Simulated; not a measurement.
**Si2H6: single-point calculation**

System: Si2H6.
Method: HF/aug-cc-pVDZ, RHF.

A bond length was changed on purpose from its optimised value.

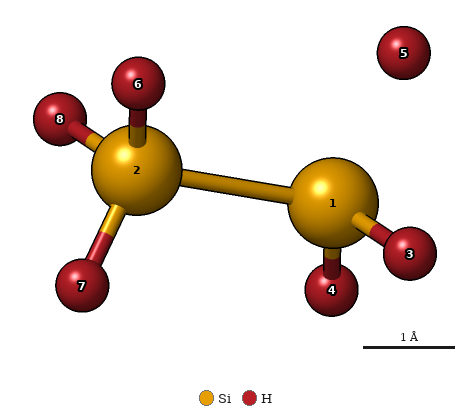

The structure (ball-and-stick view, seen at a tilt; atoms are numbered from 1 in the order of the input). Sticks are drawn by distance; a stretched bond gets none, so the picture shows separate pieces.

**Input file**
```yaml
crystal:
  periodic: [false, false, false]
  atoms:
    - {symbol: Si, position_ang: [-0.080242, 0.138019, -1.091003]}
    - {symbol: Si, position_ang: [0.623758, -0.856581, 0.904897]}
    - {symbol: H, position_ang: [1.094158, 0.596019, -1.881003]}
    - {symbol: H, position_ang: [-0.852642, -0.836081, -1.908003]}
    - {symbol: H, position_ang: [-1.208000, 1.664100, -0.717900]}
    - {symbol: H, position_ang: [1.399258, 0.116419, 1.720197]}
    - {symbol: H, position_ang: [1.488358, -2.032681, 0.617897]}
    - {symbol: H, position_ang: [-0.550742, -1.311381, 1.696497]}
basis:
  gaussian: {orbitals: aug-cc-pVDZ}
hamiltonian: {xc: hf}
accuracy: high
output: {orbitals: {seedname: orbitals}}
```

Run as:
```bash
dft run in.yaml --threads 1 --pin off --max-ram 3480MiB --events-out events.jsonl --progress --plain --runs-dir runs
```

**Log**
```
Functional definition: HF
  name "HF"
  exchange = exact_x
  correlation = 0
2206 factors; integrals over basis functions are off by at most 3.8e-9 eV
mean field evaluation 1: about -15816.8843 eV, gradient 1.3e1 eV
mean field evaluation 2: about -15816.8991 eV, gradient 1.3e1 eV
mean field evaluation 4: about -15818.0276 eV, gradient 4.5e-1 eV
mean field evaluation 8: about -15818.0290 eV, gradient 1.6e-4 eV
mean field -15818.02902756 eV, -581.3018449178 hartree, gradient 8.3e-9 eV, S^2 0.000000; 0 other end points of the search recorded, 0 dependent functions left out
reference -15818.02902756 eV, -581.3018449178 hartree; 17, 17 occupied and 91, 91 virtual orbitals, 2206 factors
Total energy: -15818.02902756 eV, -581.3018449178 hartree
```

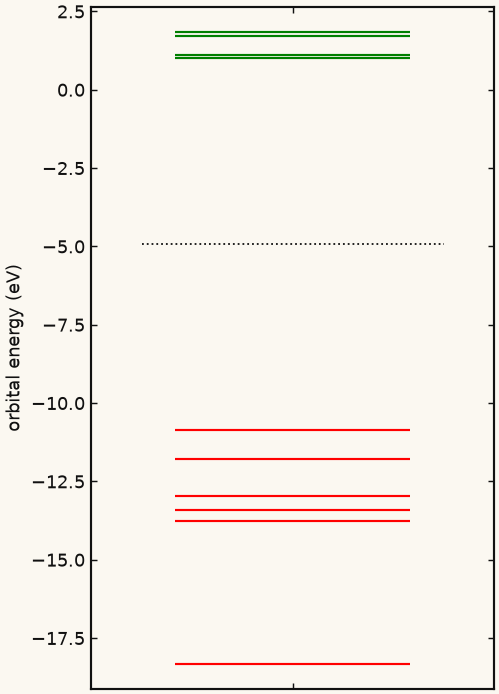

Orbital energies near the frontier; the dotted line parts filled from empty levels, and levels within 0.02 eV of each other stand side by side. Highest filled −10.87 eV, lowest empty 1.01 eV, 11.88 eV apart.

**Key numbers**

| quantity | value |
| --- | --- |
| outcome | converged |
| total energy | −581.301845 hartree |
| basis functions | 108 |
| SCF solution under orbital rotations | stable |
| HOMO | −10.87 eV |
| LUMO | 1.01 eV |
| hardware | 1 thread of Arm Neoverse V1, 24 GiB of memory available, shared host |
| wall time | 3.9 s |
| peak memory | 0.31 GiB |
